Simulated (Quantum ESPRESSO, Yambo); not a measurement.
# Gap slopes of GeS (puckered monolayer (GeS type)) from G0W0 (biaxial strain), part 2 of 2

Aim: the gap of GeS (puckered monolayer (GeS type)) under biaxial strain, by PBE and G0W0.

Quantum ESPRESSO 7.5 and Yambo 5.3.0; PBE and many-body steps on it, plane waves. Known limits of the many-body steps: not at the basis limit; no spin-orbit coupling; bindings not settled in the k mesh.

So far. Step 7 (G0W0, strain -2 %): The gap on the mesh goes from 1.65 eV to 2.75 eV, a correction of +1.10 eV. Step 8 (Excitons, strain -2 %): The lowest state lies at 1.968 eV, 0.955 eV under the direct gap.

### 9. G0W0, strain +2 %

This step: G0W0 on PBE, plane waves, norm-conserving pseudopotentials.

The cell differs from the one that the last finished run ended in (a 4.369 → 4.547 Å, b 3.591 → 3.737 Å).

gw5.in reads:

```
HF_and_locXC
gw0
dyson
ppa
em1d
rim_cut
rim_w
RandQpts= 3000000
RandGvec= 100 RL
CUTGeo= "slab z"
RandGvecW= 9 RL
EXXRLvcs= 116 Ry
VXCRLvcs= 464 Ry
Chimod= "HARTREE"
% BndsRnXp
 1 | 92 |
%
NGsBlkXp= 403 RL
% LongDrXp
 1 | 1 | 0 |
%
% GbndRnge
 1 | 92 |
%
DysSolver= "n"
ExtendOut
PPAPntXp= 27.21138 eV
% QPkrange
 1 | 1 | 27 | 30 |
 3 | 3 | 27 | 30 |
%
```

Command:

```sh
$ OMP_NUM_THREADS=2 mpirun -n 4 yambo -F gw5.in -J gw5 -C gw5 > gw5.log
```

What it wrote:

```text
 Yambo, version 5.3.0

 [02] CORE Variables Setup
 =========================

  [... cell, symmetries and grids as in the set-up ...]

  [02.05] Energies & Occupations
  ==============================

  [X] === General ===
  [X] Electronic Temperature                        :  0.000000  0.000000 [eV K]
  [X] Bosonic    Temperature                        :  0.000000  0.000000 [eV K]
  [X] Finite Temperature mode                       : no
  [X] El. density                                   :  0.23535E+24 [cm-3]
[...]
QP @ state[ 1 ] b range                          :  27  30
  QP @ state[ 2 ] K range                          :  3  3
  QP @ state[ 2 ] b range                          :  27  30
  GF energies kind                                 : Perdew, Burke & Ernzerhof(X)+Perdew, Burke & Ernzerhof(C)
  GF WF`s kind                                     : Perdew, Burke & Ernzerhof(X)+Perdew, Burke & Ernzerhof(C)
  Xs energies kind                                 : Perdew, Burke & Ernzerhof(X)+Perdew, Burke & Ernzerhof(C)
  Xs WF`s kind                                     : Perdew, Burke & Ernzerhof(X)+Perdew, Burke & Ernzerhof(C)

 [14] Game Over & Game summary
```

This step gave:

| Quantity | Value |
| --- | --- |
| G0W0 gap on the points computed | 3.364 eV |
| starting gap on the mesh | 1.969 eV |
| k of the valence top | 0, 0, 0 |
| k of the conduction bottom | 0, 0.3333, 0 |
| least direct G0W0 gap on the computed points | 3.396 eV |

The gap on the mesh goes from 1.97 eV to 3.36 eV, a correction of +1.39 eV.

Again on this cell's own states.

### 10. Excitons, strain +2 %

This step: Bethe-Salpeter equation on PBE with a scissors shift, plane waves, norm-conserving pseudopotentials.

bse6.in reads:

```
optics
bss
bse
em1s
dipoles
rim_cut
rim_w
RandQpts= 3000000
RandGvec= 100 RL
CUTGeo= "slab z"
RandGvecW= 9 RL
Chimod= "HARTREE"
BSKmod= "SEX"
BSEmod= "resonant"
BSSmod= "d"
BSENGexx= 30 Ry
BSENGBlk= 4 Ry
% BSEQptR
 1 | 1 |
%
% BSEBands
 27 | 32 |
%
% BEnRange
 0 | 6 | eV
%
% BDmRange
 0.05 | 0.05 | eV
%
BEnSteps= 121
% BLongDir
 1 | 0 | 0 |
%
% BndsRnXs
 1 | 56 |
%
NGsBlkXs= 4 Ry
% LongDrXs
 1 | 1 | 0 |
%
% KfnQP_E
 1.331 | 1.0 | 1.0 |
%
WRbsWF
FFTGvecs= 52 Ry
```

Command:

```sh
$ OMP_NUM_THREADS=2 mpirun -n 4 yambo -F bse6.in -J bse6 -C bse6 > bse6.log
```

What it wrote:

```text
 Yambo, version 5.3.0

 [02] CORE Variables Setup
 =========================

  [... cell, symmetries and grids as in the set-up ...]

  [02.05] Energies & Occupations
  ==============================

  [X] === General ===
  [X] Electronic Temperature                        :  0.000000  0.000000 [eV K]
  [X] Bosonic    Temperature                        :  0.000000  0.000000 [eV K]
  [X] Finite Temperature mode                       : no
  [X] El. density                                   :  0.23535E+24 [cm-3]
[...]
< -Wc [G = 5,G`=0] >-0.720761E-5  0.00000 * < -Wc [G = 6,G`=0] > 0.792665E-4  0.00000
     < -Wc [G = 7,G`=0] > 0.792665E-4  0.00000 * < -Wc [G = 8,G`=0] >-0.12986E-09  0.0000
     < -Wc [G = 9,G`=0] >-0.12507E-09  0.0000

    [09.01.05.04] Screened interaction header I/O
    =============================================

    [09.01.05.05] Main kernel loop
    ==============================

    [09.01.05.06] Wave-Function Phases
    ==================================

    [BSE] WF phases found       :  76.56250 [o/o]

   [09.01.06] BSE solver(s) @q1
   ============================

   [09.01.07] Diago Solver @q1
   ===========================

 [12] Game Over & Game summary
```

This step gave:

| Item | Value |
| --- | --- |
| transitions in the window | 288 |
| direct gap of the transition levels | 3.395 eV |
| lowest state | 2.383 eV |
| first strong exciton (over a fiftieth of the strongest listed) | 2.383 eV |
| binding of the lowest state below the direct gap | 1.012 eV |

The lowest state lies at 2.383 eV, 1.012 eV under the direct gap.

### 11. The series

One mesh (6×6×1), Godby-Needs plasmon pole, 92 bands in every cell; biaxial strain per length. Bindings count from the shifted direct gap of the exciton run.

```csv
strain (%),PBE gap (eV),G0W0 gap (eV),least direct G0W0 gap (eV),G0W0 edges,lowest exciton (eV),binding (eV)
-2,1.649,2.748,2.923,"(0.333, 0.000, 0.000) to Γ",1.968,0.955
+0,1.875,3.181,3.181,Γ to Γ,2.195,0.986
+2,1.969,3.364,3.396,"Γ to (0.000, 0.333, 0.000)",2.383,1.012
```

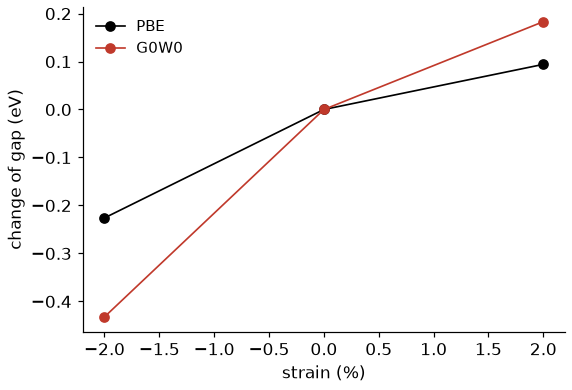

The change of gap against strain.

### 12. What came out

- slope under compression: +113 (PBE) and +216 (G0W0) meV per %
- slope under tension: +47 (PBE) and +92 (G0W0) meV per %
- GW settings, unstrained cell: 6×6×1 mesh, 92 bands
- known limits: not at the basis limit; no spin-orbit coupling

In words: On the side of compression the slopes of gap against strain are +113 (PBE) and +216 (G0W0) meV per %. On the side of tension the slopes of gap against strain are +47 (PBE) and +92 (G0W0) meV per %. The G0W0 edges are not at the same points in all cells. The lowest exciton goes from 1.97 eV to 2.38 eV and its binding from 0.96 eV to 1.01 eV, on one mesh that does not settle the binding. Gaps are read on the mesh, so a valley between its points is missed. Bands and cutoff are finite, so the gap is not at the basis limit. The miss can reach some tenths of an eV and take either sign; the mesh is an error of its own. In the G0W0 run levels were corrected at 2 k points alone, so a gap called «on the mesh» is the least over those, and an edge elsewhere would be missed. A denser mesh or path gives a starting gap of 1.75 eV: the GW mesh misses a band edge, so its gaps are not the fundamental one. The many-body steps are scalar-relativistic: spin-orbit coupling is not in them.

[Paths, hosts, dates, memory and timing lines, banners, echoed tables and standing remarks are left out of the program output.]

[Logs are printed without paths, hosts, clocks, repeated set-up lines and the standing remarks that a program may print on its own settings, such as how far it seeks lower states.]

[Runs of the session that timed out or met a known fault of the program may be left out.]

[Hosts, paths, dates, database ids (printed as entryN), source tags and the programs' standing remarks are cut or masked in the printed files.]
